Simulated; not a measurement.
Geometry relaxation, with input and output: SiNH3ClO (charge +1)

- system: SiNH3ClO, charge +1
- method: HF/STO-3G, UHF

The geometry was optimised with HF/STO-3G. Figures and captions count atoms from 1; the log counts them from 0 in places.

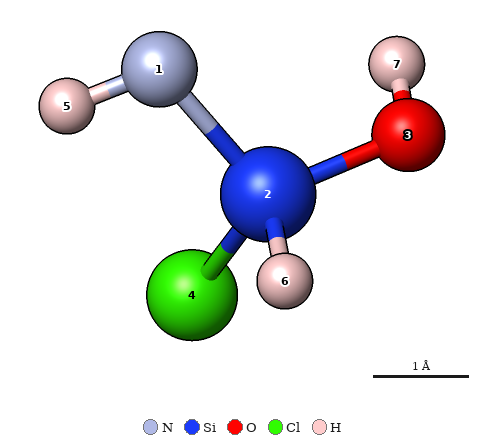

Fig. 1: The input geometry (ball-and-stick view, seen at a tilt; atoms are numbered from 1 in the order of the input).

## Input
```yaml
crystal:
  periodic: [false, false, false]
  atoms:
    - symbol: N
      position_ang: [-0.202277, 1.322881, -0.722977]
    - symbol: Si
      position_ang: [-0.037749, -0.078549, 0.385078]
    - symbol: O
      position_ang: [1.498739, -0.692400, 0.321415]
    - symbol: Cl
      position_ang: [-1.409593, -1.544714, -0.218200]
    - symbol: H
      position_ang: [-1.228091, 1.442714, -0.925697]
    - symbol: H
      position_ang: [-0.336071, 0.272826, 1.731363]
    - symbol: H
      position_ang: [1.776342, -0.790658, -0.616682]
basis:
  gaussian:
    orbitals: STO-3G
total_charge: 1
magnetization:
  spin_polarized: true
  initial_magnetization: 0
hamiltonian:
  xc: hf
relax: {}
```

Run as:
```bash
dft run input.yaml --threads 1 --pin off --max-ram 3480MiB --events-out events.jsonl --progress --plain --runs-dir runs
```

## What the program printed
```
The last accepted step is kept in runs//last_step.txt (removed where the run ends without a failure and the disk answers)
Functional definition: HF
  name "HF"
  exchange = exact_x
  correlation = 0
411 factors; integrals over basis functions are off by at most 1.2e-5 eV
mean field evaluation 1: about -23647.4979 eV, gradient 2.3e1 eV
mean field evaluation 2: about -23647.5449 eV, gradient 2.3e1 eV
mean field evaluation 4: about -23652.1671 eV, gradient 2.0e0 eV
mean field evaluation 8: about -23652.2497 eV, gradient 2.0e-1 eV
mean field evaluation 16: about -23653.4379 eV, gradient 1.3e0 eV
mean field evaluation 32: about -23653.3608 eV, gradient 2.6e-1 eV
mean field evaluation 64: about -23653.3725 eV, gradient 2.7e-1 eV
mean field evaluation 96: about -23652.2857 eV, gradient 1.8e0 eV
mean field evaluation 128: about -23651.4950 eV, gradient 3.0e0 eV
mean field evaluation 160: about -23652.3257 eV, gradient 7.9e-1 eV
mean field evaluation 192: about -23652.8882 eV, gradient 1.8e-1 eV
mean field evaluation 224: about -23652.3057 eV, gradient 3.1e0 eV
mean field evaluation 256: about -23652.2546 eV, gradient 2.6e-4 eV
mean field -23654.07006084 eV, -869.2710414313 hartree, gradient 4.7e-6 eV, S^2 1.014241; 6 other end points of the search recorded, 0 dependent functions left out
the calculation of the forces begins
reference -23654.07006084 eV, -869.2710414313 hartree; 24, 24 occupied and 7, 7 virtual orbitals, 411 factors
relax step   1: F+E_penalty+E_count = -23654.07006084 eV  Δ(F+E_penalty+E_count) = +0.000e0 eV  max|allowed force component| = 8.103e0 eV/Å  Δτ_max = 0.0000 Å  (470 SCF iters, accepted)
these checks for a lower state are left out or cut short: starts, cluster_reference, orbital_swaps, neighbouring_geometries, increment
412 factors; integrals over basis functions are off by at most 1.2e-5 eV
mean field -23654.94369197 eV, -869.3031467833 hartree, gradient 1.5e-5 eV, S^2 1.017318; 1 other end points of the search recorded, 0 dependent functions left out
[... from here on the field's lines of each further geometry are left out, up to the last ...]
relax step   2: F+E_penalty+E_count = -23654.94369197 eV  Δ(F+E_penalty+E_count) = -8.736e-1 eV  max|allowed force component| = 3.246e0 eV/Å  Δτ_max = 0.1995 Å  (102 SCF iters, accepted)
relax step   3: F+E_penalty+E_count = -23655.16419256 eV  Δ(F+E_penalty+E_count) = -2.205e-1 eV  max|allowed force component| = 1.290e0 eV/Å  Δτ_max = 0.1367 Å  (100 SCF iters, accepted)
relax step   4: F+E_penalty+E_count = -23655.23301368 eV  Δ(F+E_penalty+E_count) = -6.882e-2 eV  max|allowed force component| = 3.097e-1 eV/Å  Δτ_max = 0.0647 Å  (97 SCF iters, accepted)
relax step   5: F+E_penalty+E_count = -23655.24291650 eV  Δ(F+E_penalty+E_count) = -9.903e-3 eV  max|allowed force component| = 1.105e-1 eV/Å  Δτ_max = 0.0583 Å  (96 SCF iters, accepted)
relax step   6: F+E_penalty+E_count = -23655.22926739 eV  Δ(F+E_penalty+E_count) = +1.365e-2 eV  max|allowed force component| = 4.109e-1 eV/Å  Δτ_max = 0.0700 Å  (89 SCF iters, rejected (line search))
relax step   7: F+E_penalty+E_count = -23655.24602954 eV  Δ(F+E_penalty+E_count) = -3.113e-3 eV  max|allowed force component| = 5.996e-2 eV/Å  Δτ_max = 0.0342 Å  (81 SCF iters, accepted)
relax step   8: F+E_penalty+E_count = -23655.24847856 eV  Δ(F+E_penalty+E_count) = -2.449e-3 eV  max|allowed force component| = 5.894e-2 eV/Å  Δτ_max = 0.0643 Å  (94 SCF iters, accepted)
relax step   9: F+E_penalty+E_count = -23655.24348151 eV  Δ(F+E_penalty+E_count) = +4.997e-3 eV  max|allowed force component| = 6.663e-1 eV/Å  Δτ_max = 0.1122 Å  (95 SCF iters, rejected (line search))
relax step  10: F+E_penalty+E_count = -23655.25164685 eV  Δ(F+E_penalty+E_count) = -3.168e-3 eV  max|allowed force component| = 3.454e-2 eV/Å  Δτ_max = 0.0561 Å  (97 SCF iters, accepted)
relax step  11: F+E_penalty+E_count = -23655.25168583 eV  Δ(F+E_penalty+E_count) = -3.898e-5 eV  max|allowed force component| = 6.496e-2 eV/Å  Δτ_max = 0.0443 Å  (82 SCF iters, accepted)
relax step  12: F+E_penalty+E_count = -23655.25231183 eV  Δ(F+E_penalty+E_count) = -6.260e-4 eV  max|allowed force component| = 6.939e-2 eV/Å  Δτ_max = 0.0173 Å  (84 SCF iters, accepted)
the calculation of the forces begins
reference -23655.25252596 eV, -869.3144962228 hartree; 24, 24 occupied and 7, 7 virtual orbitals, 412 factors
relax step  13: F+E_penalty+E_count = -23655.25252596 eV  Δ(F+E_penalty+E_count) = -2.141e-4 eV  max|allowed force component| = 7.965e-3 eV/Å  Δτ_max = 0.0112 Å  (79 SCF iters, accepted)
412 factors; integrals over basis functions are off by at most 1.3e-5 eV
mean field evaluation 448: about -23649.5178 eV, gradient 1.0e1 eV
mean field evaluation 480: about -23654.7721 eV, gradient 1.1e0 eV
mean field evaluation 512: about -23655.2261 eV, gradient 7.7e-1 eV
mean field evaluation 544: about -23650.9641 eV, gradient 2.6e0 eV
mean field evaluation 576: about -23650.4763 eV, gradient 3.8e-4 eV
```

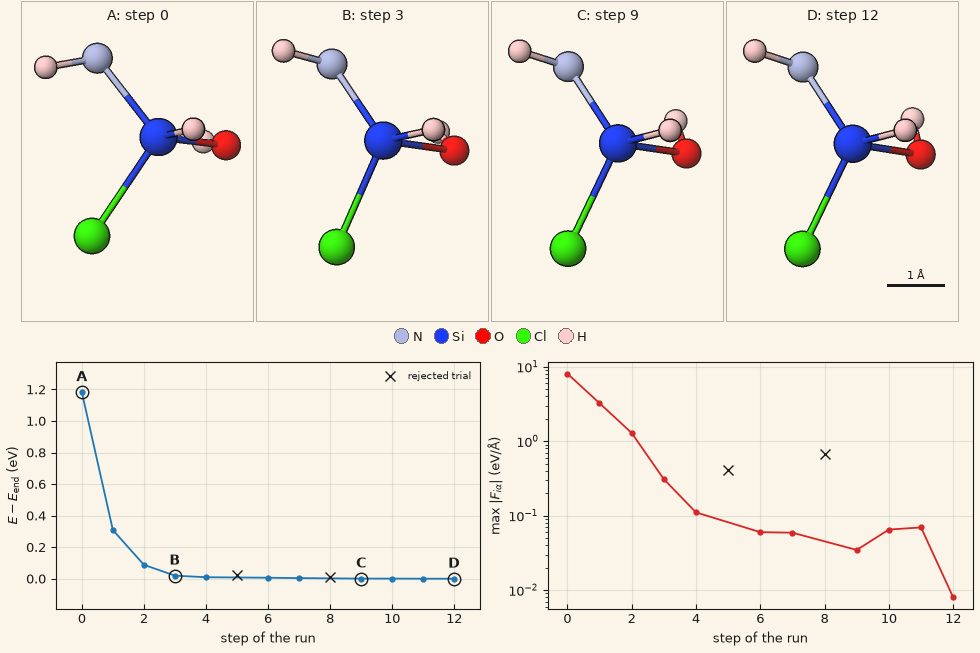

Fig. 2: Frames of the relaxation (ball-and-stick view, seen at a tilt) above the curves, on which the letters mark them (the first geometry is step 0 here and step 1 in the log).

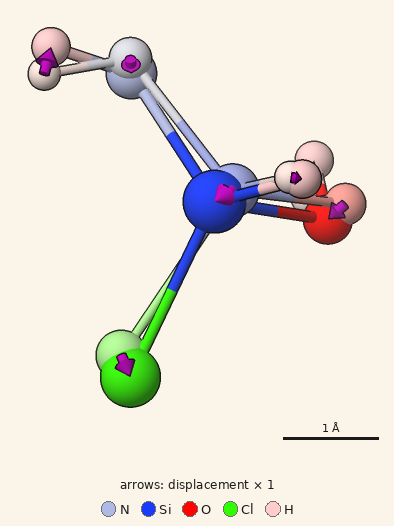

Fig. 3: Start (faint) and end (solid) with the displacements as pink arrows, at true length (ball-and-stick view, seen at a tilt). The two geometries are laid on each other by the best rigid fit. Over 12 geometry steps the energy falls by 1.182 eV. The largest force component goes from 8.1 to 0.008 eV/Å. The line search rejected the trial steps at points 5, 8 (counted from 0) and went back. The largest move after the best rigid fit is that of H7, 0.40 Å. By element the largest moves are H 0.40 Å, Si 0.31 Å, Cl 0.27 Å, O 0.25 Å, N 0.23 Å. Distances before and after: Si2–O3 1.656 → 1.868 Å, Si2–Cl4 2.097 → 2.050 Å, O3–H7 0.983 → 1.017 Å, N1–Si2 1.794 → 1.773 Å. Among the angles that change: N1–Si2–O3 110.5° → 94.0°, O3–Si2–Cl4 109.7° → 99.2°, N1–Si2–Cl4 108.0° → 117.3°. (Atoms are counted from 1 in the order of the input.)

```
mean field -23655.25252596 eV, -869.3144962228 hartree, gradient 1.8e-5 eV, S^2 1.018135; 5 other end points of the search recorded, 0 dependent functions left out
the calculation of the forces begins
reference -23655.25252596 eV, -869.3144962228 hartree; 24, 24 occupied and 7, 7 virtual orbitals, 412 factors
Total energy: -23655.25252596 eV, -869.3144962228 hartree
Atom 0 at    -0.141463     1.131831    -0.824474 Å, force     0.007252     0.002346    -0.001473 eV/Å
Atom 1 at    -0.338033    -0.109946     0.426103 Å, force    -0.006461    -0.007974    -0.001153 eV/Å
Atom 2 at     1.363358    -0.833825     0.159170 Å, force    -0.006731     0.004260     0.001130 eV/Å
Atom 3 at    -1.469289    -1.751802    -0.049797 Å, force     0.000544     0.001338    -0.000087 eV/Å
Atom 4 at    -1.027579     1.673793    -0.987405 Å, force    -0.001755    -0.003171     0.002512 eV/Å
Atom 5 at    -0.243567     0.233626     1.811470 Å, force     0.004379     0.002345    -0.000154 eV/Å
Atom 6 at     1.917872    -0.411577    -0.580767 Å, force     0.002771     0.000856    -0.000775 eV/Å
Dipole moment:     0.791280     0.760290     0.167669 e Å
```

## Trajectory as extended XYZ (Å, eV, eV/Å), 13 frames, from step=1 to step=13
```
7
Properties=species:S:1:pos:R:3:forces:R:3 step=1 energy=-23654.07006
N    -0.2023    1.3229   -0.7230    1.2025  -0.0622  -0.3701
Si   -0.0377   -0.0785    0.3851   -8.1027   2.4255   1.0555
O     1.4987   -0.6924    0.3214    3.6713  -1.5341   0.5024
Cl   -1.4096   -1.5447   -0.2182    1.0463  -0.0235   0.1111
H    -1.2281    1.4427   -0.9257   -0.0991  -0.0848   0.1772
H    -0.3361    0.2728    1.7314    0.6104  -0.1384   0.3370
H     1.7763   -0.7907   -0.6167    1.6712  -0.5824  -1.8129
7
Properties=species:S:1:pos:R:3:forces:R:3 step=2 energy=-23654.94369
N    -0.1344    1.3069   -0.7703   -0.3528  -0.6597   0.3308
Si   -0.2038   -0.0422    0.4323   -3.2462   1.0955   0.3186
O     1.3839   -0.7367    0.2815    2.5728  -0.8981  -1.1204
Cl   -1.2917   -1.7055   -0.2117    0.4402   0.5362   0.3038
H    -1.1583    1.5396   -0.9320    0.3375   0.2945  -0.1635
H    -0.3026    0.3178    1.8239    0.0957  -0.2551  -0.2585
H     1.7681   -0.7478   -0.6694    0.1529  -0.1133   0.5892
7
Properties=species:S:1:pos:R:3:forces:R:3 step=3 energy=-23655.16419
N    -0.1433    1.2318   -0.8246   -1.2903   0.0195   0.3846
Si   -0.2870   -0.0505    0.4446   -0.7104   0.5844  -0.2882
O     1.3838   -0.7629    0.2475    1.1625  -0.1262  -0.8951
Cl   -1.2934   -1.7475   -0.1443   -0.0481   0.0739   0.0868
H    -1.1267    1.6725   -0.9373    1.2349  -0.4250   0.0480
H    -0.3179    0.2847    1.8427    0.0623  -0.0963  -0.1982
H     1.8458   -0.6959   -0.6742   -0.4110  -0.0303   0.8621
7
Properties=species:S:1:pos:R:3:forces:R:3 step=4 energy=-23655.23301
N    -0.1645    1.1985   -0.8062    0.2992  -0.1500   0.0212
Si   -0.3244   -0.0539    0.4378    0.0478  -0.3097  -0.0574
O     1.3983   -0.7683    0.2336   -0.1778   0.1452   0.0693
Cl   -1.3214   -1.7650   -0.1124   -0.0535   0.0773   0.0301
H    -1.0721    1.6962   -0.9626   -0.2318   0.1472  -0.0429
H    -0.3023    0.2622    1.8291   -0.0048   0.0554   0.0942
H     1.8478   -0.6377   -0.6649    0.1209   0.0347  -0.1146
7
Properties=species:S:1:pos:R:3:forces:R:3 step=5 energy=-23655.24292
N    -0.1481    1.1633   -0.8139   -0.1064   0.0509  -0.0176
Si   -0.3362   -0.0791    0.4377    0.1105  -0.0981  -0.0154
O     1.3986   -0.7526    0.2212   -0.0289  -0.0364  -0.0225
Cl   -1.3718   -1.7707   -0.0929    0.0118   0.0497   0.0258
H    -1.0440    1.6977   -0.9597    0.0645  -0.0105  -0.0173
H    -0.3013    0.2553    1.8283   -0.0159   0.0026  -0.0064
H     1.8641   -0.5817   -0.6663   -0.0356   0.0418   0.0533
7
Properties=species:S:1:pos:R:3:forces:R:3 step=6 energy=-23655.22927 accepted=F
N    -0.1580    1.1515   -0.7970    0.4109  -0.1540  -0.0421
Si   -0.3183   -0.1026    0.4470   -0.4032   0.3428  -0.2332
O     1.3951   -0.7966    0.2007   -0.1981   0.0226   0.1943
Cl   -1.3880   -1.7704   -0.0723   -0.0277  -0.0895  -0.0081
H    -1.0223    1.7117   -0.9988   -0.1322  -0.1745   0.2148
H    -0.3024    0.2519    1.8288    0.1207  -0.0281   0.1174
H     1.8552   -0.5134   -0.6541    0.2296   0.0806  -0.2430
7
Properties=species:S:1:pos:R:3:forces:R:3 step=7 energy=-23655.24603
N    -0.1483    1.1555   -0.8153    0.0184  -0.0008  -0.0149
Si   -0.3326   -0.0865    0.4370   -0.0094   0.0110   0.0006
O     1.3916   -0.7709    0.2134    0.0215  -0.0158  -0.0546
Cl   -1.3829   -1.7691   -0.0841   -0.0180  -0.0056   0.0065
H    -1.0365    1.6981   -0.9651   -0.0070  -0.0094   0.0066
H    -0.2972    0.2538    1.8260    0.0104  -0.0030  -0.0043
H     1.8672   -0.5488   -0.6577   -0.0159   0.0235   0.0600
7
Properties=species:S:1:pos:R:3:forces:R:3 step=8 energy=-23655.24848
N    -0.1349    1.1591   -0.8009   -0.0190  -0.0091  -0.0211
Si   -0.3317   -0.0898    0.4429    0.0097  -0.0390   0.0236
O     1.3815   -0.7964    0.1922   -0.0589  -0.0213   0.0401
Cl   -1.4220   -1.7477   -0.0776    0.0021   0.0062   0.0093
H    -1.0376    1.6605   -1.0007    0.0142   0.0176   0.0201
H    -0.2734    0.2354    1.8361    0.0078   0.0088  -0.0461
H     1.8794   -0.4890   -0.6376    0.0441   0.0367  -0.0259
7
Properties=species:S:1:pos:R:3:forces:R:3 step=9 energy=-23655.24348 accepted=F
N    -0.1316    1.1302   -0.8199   -0.1435   0.0718  -0.0065
Si   -0.3368   -0.1091    0.4340   -0.0431  -0.0622   0.0114
O     1.3610   -0.8398    0.1601    0.4747   0.4275  -0.6653
Cl   -1.4757   -1.7463   -0.0507    0.0293   0.0493   0.0184
H    -1.0241    1.6622   -1.0016    0.1427  -0.0778   0.0379
H    -0.2447    0.2276    1.8233    0.0054   0.0023  -0.0622
H     1.9132   -0.3927   -0.5910   -0.4654  -0.4108   0.6663
7
Properties=species:S:1:pos:R:3:forces:R:3 step=10 energy=-23655.25165
N    -0.1369    1.1392   -0.8153   -0.0249   0.0090  -0.0070
Si   -0.3372   -0.1023    0.4350    0.0207  -0.0139  -0.0345
O     1.3706   -0.8154    0.1749   -0.0068  -0.0156   0.0090
Cl   -1.4467   -1.7533   -0.0615   -0.0059  -0.0011   0.0062
H    -1.0270    1.6713   -0.9906    0.0114   0.0017   0.0066
H    -0.2596    0.2364    1.8222    0.0052   0.0065   0.0093
H     1.8982   -0.4437   -0.6104    0.0003   0.0133   0.0104
7
Properties=species:S:1:pos:R:3:forces:R:3 step=11 energy=-23655.25169
N    -0.1400    1.1350   -0.8151   -0.0031   0.0268  -0.0650
Si   -0.3357   -0.1148    0.4247   -0.0485   0.0601   0.0535
O     1.3683   -0.8284    0.1621    0.0173  -0.0438  -0.0135
Cl   -1.4768   -1.7491   -0.0529    0.0297  -0.0108   0.0023
H    -1.0308    1.6664   -0.9876    0.0139  -0.0072   0.0090
H    -0.2445    0.2384    1.8080    0.0036  -0.0341   0.0012
H     1.9207   -0.4153   -0.5848   -0.0129   0.0090   0.0124
7
Properties=species:S:1:pos:R:3:forces:R:3 step=12 energy=-23655.25231
N    -0.1423    1.1310   -0.8259    0.0003   0.0151  -0.0157
Si   -0.3403   -0.1112    0.4230   -0.0031  -0.0224   0.0269
O     1.3576   -0.8399    0.1548    0.0694   0.0502  -0.0690
Cl   -1.4701   -1.7558   -0.0461   -0.0141   0.0077  -0.0031
H    -1.0262    1.6775   -0.9859    0.0014  -0.0073  -0.0002
H    -0.2386    0.2350    1.8073   -0.0067  -0.0002  -0.0008
H     1.9213   -0.4045   -0.5728   -0.0471  -0.0431   0.0620
7
Properties=species:S:1:pos:R:3:forces:R:3 step=13 energy=-23655.25253
N    -0.1415    1.1318   -0.8245    0.0073   0.0023  -0.0015
Si   -0.3380   -0.1099    0.4261   -0.0065  -0.0080  -0.0011
O     1.3634   -0.8338    0.1592   -0.0067   0.0042   0.0011
Cl   -1.4693   -1.7518   -0.0498    0.0005   0.0013  -0.0001
H    -1.0276    1.6738   -0.9874   -0.0018  -0.0032   0.0025
H    -0.2436    0.2336    1.8115    0.0044   0.0023  -0.0002
H     1.9179   -0.4116   -0.5808    0.0028   0.0009  -0.0008
```

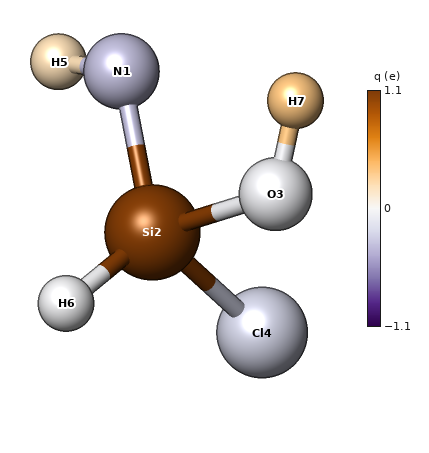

Fig. 4: Mulliken charges, as the colour of each atom (ball-and-stick view, seen at a tilt; atoms are numbered from 1 in the order of the input; Mulliken charges depend strongly on the basis). By element: N −0.34, Si +1.07, O −0.05, Cl −0.22 and H −0.02 to +0.36 e.

## Results in brief

- outcome: converged
- total energy: −869.314496 hartree
- basis functions: 31
- largest force: 0.010 eV/Å
- ⟨S²⟩: 1.018
- SCF solution under orbital rotations: stable
- hardware: 1 thread of Arm Neoverse N1, 112 GiB of memory available, shared host
- wall time: 32 s
- peak memory: 0.12 GiB

## Notes

⟨S²⟩ is 1.02 against 0.00 for a pure state: the solution is spin-contaminated.
